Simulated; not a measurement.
# Geometry relaxation, with input and output: SiNH2Br2

- system: SiNH2Br2, multiplicity 2
- method: UKS PBE0-D4/def2-SVP

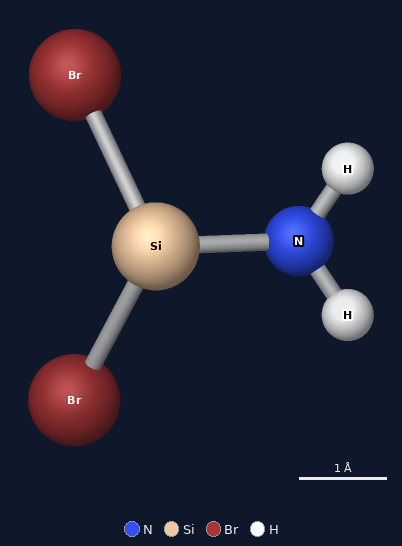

The input geometry (ball-and-stick view, seen at an oblique angle). Bond lengths as drawn: Br–Si 2.27 Å, H–N 1.02 Å and N–Si 1.74 Å.

## Input
```yaml
crystal:
  periodic: [false, false, false]
  atoms:
    - { symbol: "N", position_ang: [-0.031298, 0.895279, -0.162192] }
    - { symbol: Si, position_ang: [-0.347712, -0.727019, 0.373604] }
    - { symbol: Br, position_ang: [1.461593, -1.349998, 1.586792] }
    - { symbol: Br, position_ang: [-0.611612, -1.963908, -1.506634] }
    - { symbol: H, position_ang: [0.315291, 1.59257, 0.503284] }
    - { symbol: H, position_ang: [-0.618962, 1.313466, -0.889594] }
magnetization:
  spin_polarized: true
  initial_magnetization: 1
basis:
  gaussian: { orbitals: def2-SVP }
hamiltonian:
  xc: pbe0
  dispersion: d4
output:
  forces: true
relax:
  f_tol: 0.003
  max_steps: 120
```

Run as:
```bash
dft run input.yaml --threads 1 --pin off --max-ram 2560MiB --backend cpu --events-out ev --progress --plain --runs-dir out
```

## What the program printed
```
The last accepted step is kept in [file] (removed where the run ends without a failure and the disk answers)
Engine: dft, aarch64-unknown-linux-gnu
Functional definition: PBE0
  parameter a = 0.25
  parameter kappa = 0.804
  parameter beta = 0.06672455060314922
  exchange = (1 - a)*pbe_x(kappa = kappa, mu = beta*pi^2/3) + a*exact_x
  correlation = pbe_c(beta = beta)
1101 factors; integrals over basis functions are off by at most 2.5e-4 eV
mean field evaluation 1: about -149448.3178 eV, gradient 3.5e1 eV
mean field evaluation 2: about -149433.0799 eV, gradient 6.2e1 eV
mean field evaluation 4: about -149453.2444 eV, gradient 2.6e0 eV
mean field evaluation 8: about -149453.2807 eV, gradient 7.8e-2 eV
mean field evaluation 16: about -149453.2808 eV, gradient 4.9e-5 eV
mean field -149453.28081209 eV, -5492.3067667722 hartree, gradient 4.9e-5 eV, S^2 0.753121; 0 other end points of the search recorded, 0 dependent functions left out
the calculation of the forces begins
reference -149453.28083666 eV, -5492.3067676750 hartree; 47, 46 occupied and 59, 60 virtual orbitals, 1101 factors
relax step   1: F+E_penalty+E_count = -149453.45282177 eV  Δ(F+E_penalty+E_count) = +0.000e0 eV  max|allowed force component| = 3.299e-1 eV/Å  Δτ_max = 0.0000 Å  (29 SCF iters, accepted)
these checks for a lower state are left out or cut short: starts, cluster_reference, orbital_swaps, neighbouring_geometries, increment
1101 factors; integrals over basis functions are off by at most 2.4e-4 eV
mean field -149453.29508653 eV, -5492.3072913482 hartree, gradient 3.3e-5 eV, S^2 0.752903; 0 other end points of the search recorded, 0 dependent functions left out
the calculation of the forces begins
reference -149453.29511104 eV, -5492.3072922490 hartree; 47, 46 occupied and 59, 60 virtual orbitals, 1101 factors
relax step   2: F+E_penalty+E_count = -149453.46806799 eV  Δ(F+E_penalty+E_count) = -1.525e-2 eV  max|allowed force component| = 2.244e-1 eV/Å  Δτ_max = 0.0213 Å  (30 SCF iters, accepted)
these checks for a lower state are left out or cut short: starts, cluster_reference, orbital_swaps, neighbouring_geometries, increment
1101 factors; integrals over basis functions are off by at most 2.3e-4 eV
mean field -149453.29681930 eV, -5492.3073550261 hartree, gradient 3.4e-5 eV, S^2 0.752839; 0 other end points of the search recorded, 0 dependent functions left out
the calculation of the forces begins
reference -149453.29684378 eV, -5492.3073559260 hartree; 47, 46 occupied and 59, 60 virtual orbitals, 1101 factors
relax step   3: F+E_penalty+E_count = -149453.47010410 eV  Δ(F+E_penalty+E_count) = -2.036e-3 eV  max|allowed force component| = 4.468e-2 eV/Å  Δτ_max = 0.0083 Å  (28 SCF iters, accepted)
these checks for a lower state are left out or cut short: starts, cluster_reference, orbital_swaps, neighbouring_geometries, increment
1101 factors; integrals over basis functions are off by at most 2.3e-4 eV
mean field evaluation 32: about -149453.2966 eV, gradient 2.8e-5 eV
mean field -149453.29661456 eV, -5492.3073475022 hartree, gradient 2.8e-5 eV, S^2 0.752797; 0 other end points of the search recorded, 0 dependent functions left out
the calculation of the forces begins
reference -149453.29663906 eV, -5492.3073484025 hartree; 47, 46 occupied and 59, 60 virtual orbitals, 1101 factors
relax step   4: F+E_penalty+E_count = -149453.46955102 eV  Δ(F+E_penalty+E_count) = +5.531e-4 eV  max|allowed force component| = 1.256e-1 eV/Å  Δτ_max = 0.0178 Å  (29 SCF iters, rejected (line search))
these checks for a lower state are left out or cut short: starts, cluster_reference, orbital_swaps, neighbouring_geometries, increment
1101 factors; integrals over basis functions are off by at most 2.3e-4 eV
mean field -149453.29733226 eV, -5492.3073738770 hartree, gradient 1.2e-5 eV, S^2 0.752826; 0 other end points of the search recorded, 0 dependent functions left out
the calculation of the forces begins
reference -149453.29735674 eV, -5492.3073747769 hartree; 47, 46 occupied and 59, 60 virtual orbitals, 1101 factors
relax step   5: F+E_penalty+E_count = -149453.47055084 eV  Δ(F+E_penalty+E_count) = -4.467e-4 eV  max|allowed force component| = 1.594e-2 eV/Å  Δτ_max = 0.0087 Å  (28 SCF iters, accepted)
these checks for a lower state are left out or cut short: starts, cluster_reference, orbital_swaps, neighbouring_geometries, increment
1101 factors; integrals over basis functions are off by at most 2.3e-4 eV
mean field -149453.29757820 eV, -5492.3073829154 hartree, gradient 3.3e-5 eV, S^2 0.752826; 0 other end points of the search recorded, 0 dependent functions left out
the calculation of the forces begins
reference -149453.29760268 eV, -5492.3073838151 hartree; 47, 46 occupied and 59, 60 virtual orbitals, 1101 factors
relax step   6: F+E_penalty+E_count = -149453.47084726 eV  Δ(F+E_penalty+E_count) = -2.964e-4 eV  max|allowed force component| = 9.761e-2 eV/Å  Δτ_max = 0.0160 Å  (28 SCF iters, accepted)
these checks for a lower state are left out or cut short: starts, cluster_reference, orbital_swaps, neighbouring_geometries, increment
1101 factors; integrals over basis functions are off by at most 2.3e-4 eV
mean field -149453.29775932 eV, -5492.3073895713 hartree, gradient 2.2e-5 eV, S^2 0.752828; 0 other end points of the search recorded, 0 dependent functions left out
the calculation of the forces begins
reference -149453.29778381 eV, -5492.3073904714 hartree; 47, 46 occupied and 59, 60 virtual orbitals, 1101 factors
relax step   7: F+E_penalty+E_count = -149453.47097181 eV  Δ(F+E_penalty+E_count) = -1.245e-4 eV  max|allowed force component| = 4.898e-3 eV/Å  Δτ_max = 0.0037 Å  (26 SCF iters, accepted)
these checks for a lower state are left out or cut short: starts, cluster_reference, orbital_swaps, neighbouring_geometries, increment
1101 factors; integrals over basis functions are off by at most 2.3e-4 eV
mean field -149453.29775838 eV, -5492.3073895367 hartree, gradient 2.1e-5 eV, S^2 0.752828; 0 other end points of the search recorded, 0 dependent functions left out
the calculation of the forces begins
reference -149453.29778287 eV, -5492.3073904368 hartree; 47, 46 occupied and 59, 60 virtual orbitals, 1101 factors
relax step   8: F+E_penalty+E_count = -149453.47097332 eV  Δ(F+E_penalty+E_count) = -1.514e-6 eV  max|allowed force component| = 1.445e-3 eV/Å  Δτ_max = 0.0004 Å  (22 SCF iters, accepted)
1101 factors; integrals over basis functions are off by at most 2.3e-4 eV
mean field evaluation 64: about -149453.2978 eV, gradient 1.9e-2 eV
```

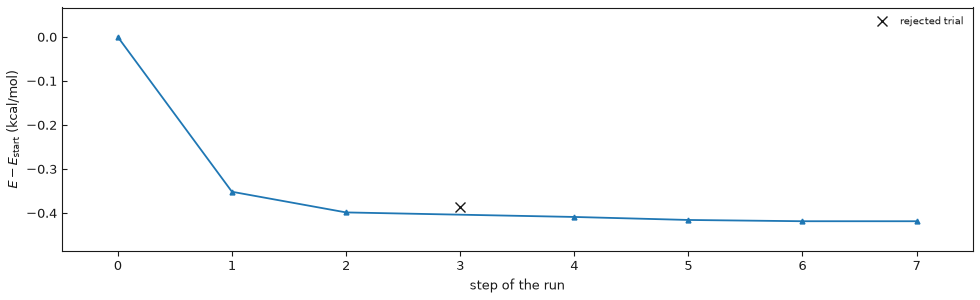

Progress of the relaxation, step by step (the first geometry is step 0 here and step 1 in the log).

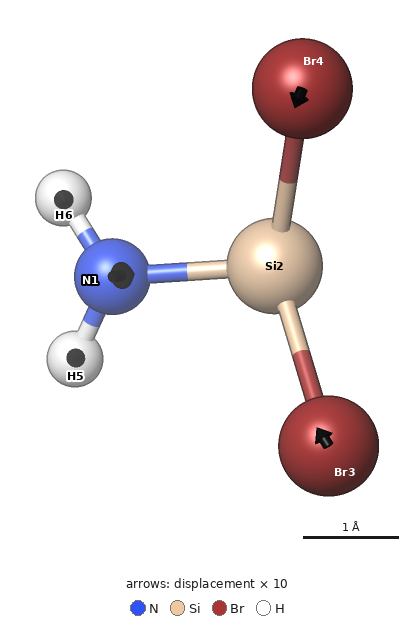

The starting structure with the displacements as black arrows, magnified 10 times (ball-and-stick view, seen at a tilt). The two geometries are laid on each other by the best rigid fit. The energy falls by 0.42 kcal/mol in 7 geometry steps. Largest force component: 0.33 eV/Å at the start, 0.0014 eV/Å at the end. The line search rejected the trial step at point 3 (counted from 0) and went back. N1 moves most after the best rigid fit: 0.042 Å. By element the largest moves are N 0.042 Å, Br 0.024 Å, H 0.022 Å, Si 0.007 Å. Distances before and after: N1–Si2 1.738 → 1.715 Å, Si2–Br3 2.266 → 2.244 Å, N1–H5 1.024 → 1.014 Å. (Atoms are counted from 1 in the order of the input.)

```
mean field -149453.29775838 eV, -5492.3073895367 hartree, gradient 2.1e-5 eV, S^2 0.752828; 1 other end points of the search recorded, 0 dependent functions left out
the calculation of the forces begins
reference -149453.29778287 eV, -5492.3073904368 hartree; 47, 46 occupied and 59, 60 virtual orbitals, 1101 factors
Total energy: -149453.47099782 eV, -5492.3137559687 hartree
Atom 0 at    -0.065440     0.891044    -0.138390 Å, force    -0.000655     0.000117    -0.000920 eV/Å
Atom 1 at    -0.343518    -0.723239     0.369555 Å, force     0.000680    -0.001445    -0.000217 eV/Å
Atom 2 at     1.450046    -1.341370     1.567605 Å, force    -0.000505     0.000562    -0.000006 eV/Å
Atom 3 at    -0.601335    -1.949778    -1.491463 Å, force    -0.000147     0.000772     0.000549 eV/Å
Atom 4 at     0.328213     1.580475     0.493209 Å, force    -0.000079    -0.000170    -0.000365 eV/Å
Atom 5 at    -0.600665     1.303259    -0.895256 Å, force     0.000706     0.000165     0.000960 eV/Å
Dipole moment:    -0.180127     0.589873     0.003213 e Å
```

## Trajectory as extended XYZ (Å, eV, eV/Å), 8 frames, from step=1 to step=8
```
6
Properties=species:S:1:pos:R:3:forces:R:3 step=1 energy=-149453.45282
N    -0.0313    0.8953   -0.1622   -0.2211  -0.0349   0.1534
Si   -0.3477   -0.7270    0.3736    0.3299   0.2424  -0.2742
Br    1.4616   -1.3500    1.5868   -0.2573   0.0748  -0.1709
Br   -0.6116   -1.9639   -1.5066    0.0382   0.1618   0.2734
H     0.3153    1.5926    0.5033   -0.1188  -0.2737  -0.2489
H    -0.6190    1.3135   -0.8896    0.2292  -0.1703   0.2673
6
Properties=species:S:1:pos:R:3:forces:R:3 step=2 energy=-149453.46807
N    -0.0358    0.8947   -0.1585   -0.1029  -0.1318   0.0871
Si   -0.3402   -0.7232    0.3671    0.0752   0.2244  -0.0924
Br    1.4479   -1.3486    1.5706   -0.0255   0.0049  -0.0187
Br   -0.6040   -1.9577   -1.4887    0.0069   0.0173   0.0289
H     0.3133    1.5864    0.5011   -0.0221  -0.0718  -0.0700
H    -0.6139    1.3089   -0.8863    0.0684  -0.0430   0.0651
6
Properties=species:S:1:pos:R:3:forces:R:3 step=3 energy=-149453.47010
N    -0.0427    0.8923   -0.1545   -0.0365  -0.0447   0.0417
Si   -0.3400   -0.7189    0.3668    0.0055   0.0444  -0.0163
Br    1.4454   -1.3472    1.5675    0.0127  -0.0013   0.0096
Br   -0.6004   -1.9528   -1.4862   -0.0050  -0.0113  -0.0146
H     0.3175    1.5818    0.4976    0.0109   0.0061  -0.0102
H    -0.6125    1.3052   -0.8859    0.0124   0.0068  -0.0103
6
Properties=species:S:1:pos:R:3:forces:R:3 step=4 energy=-149453.46955 accepted=F
N    -0.0560    0.8981   -0.1443    0.0096  -0.1256  -0.0125
Si   -0.3309   -0.7206    0.3588   -0.0771   0.0365   0.0618
Br    1.4471   -1.3498    1.5705    0.0309   0.0089  -0.0132
Br   -0.6062   -1.9623   -1.4874    0.0267   0.0197  -0.0264
H     0.3185    1.5864    0.4986    0.0251   0.0331   0.0248
H    -0.6052    1.3085   -0.8910   -0.0152   0.0274  -0.0345
6
Properties=species:S:1:pos:R:3:forces:R:3 step=5 energy=-149453.47055
N    -0.0497    0.8926   -0.1494   -0.0159  -0.0107   0.0132
Si   -0.3392   -0.7189    0.3658   -0.0117  -0.0125   0.0103
Br    1.4466   -1.3466    1.5683    0.0081   0.0040   0.0007
Br   -0.6013   -1.9538   -1.4876    0.0013   0.0005  -0.0087
H     0.3204    1.5820    0.4967    0.0098   0.0090  -0.0058
H    -0.6094    1.3051   -0.8885    0.0085   0.0097  -0.0098
6
Properties=species:S:1:pos:R:3:forces:R:3 step=6 energy=-149453.47085
N    -0.0629    0.8923   -0.1403    0.0042  -0.0976   0.0237
Si   -0.3433   -0.7221    0.3695    0.0012   0.0207  -0.0059
Br    1.4493   -1.3422    1.5665    0.0067  -0.0010   0.0066
Br   -0.6009   -1.9493   -1.4901   -0.0030  -0.0043  -0.0073
H     0.3266    1.5799    0.4942    0.0147   0.0445   0.0203
H    -0.6015    1.3017   -0.8947   -0.0239   0.0378  -0.0373
6
Properties=species:S:1:pos:R:3:forces:R:3 step=7 energy=-149453.47097
N    -0.0658    0.8912   -0.1383    0.0002  -0.0029  -0.0018
Si   -0.3434   -0.7230    0.3696   -0.0001  -0.0049   0.0000
Br    1.4501   -1.3417    1.5676   -0.0009   0.0017  -0.0006
Br   -0.6012   -1.9498   -1.4914   -0.0002   0.0016   0.0011
H     0.3283    1.5805    0.4931    0.0004   0.0029   0.0006
H    -0.6007    1.3032   -0.8954    0.0006   0.0017   0.0007
6
Properties=species:S:1:pos:R:3:forces:R:3 step=8 energy=-149453.47097
N    -0.0654    0.8910   -0.1384   -0.0007   0.0001  -0.0009
Si   -0.3435   -0.7232    0.3696    0.0007  -0.0014  -0.0002
Br    1.4500   -1.3414    1.5676   -0.0005   0.0006   0.0000
Br   -0.6013   -1.9498   -1.4915   -0.0001   0.0008   0.0005
H     0.3282    1.5805    0.4932   -0.0001  -0.0002  -0.0004
H    -0.6007    1.3033   -0.8953    0.0007   0.0002   0.0010
```

## Results in brief

| quantity | value |
| --- | --- |
| outcome | converged |
| total energy | −149453.4710 eV |
| mean-field energy | −149453.2978 eV |
| ⟨S²⟩ | 0.753 |
| largest force (length of the vector) at the end | 0.002 eV/Å |
| hardware | 1 thread of Arm Neoverse V2, 112 GiB of memory available, shared host |
| wall time | 87 s |
| peak memory | 0.4 GiB |
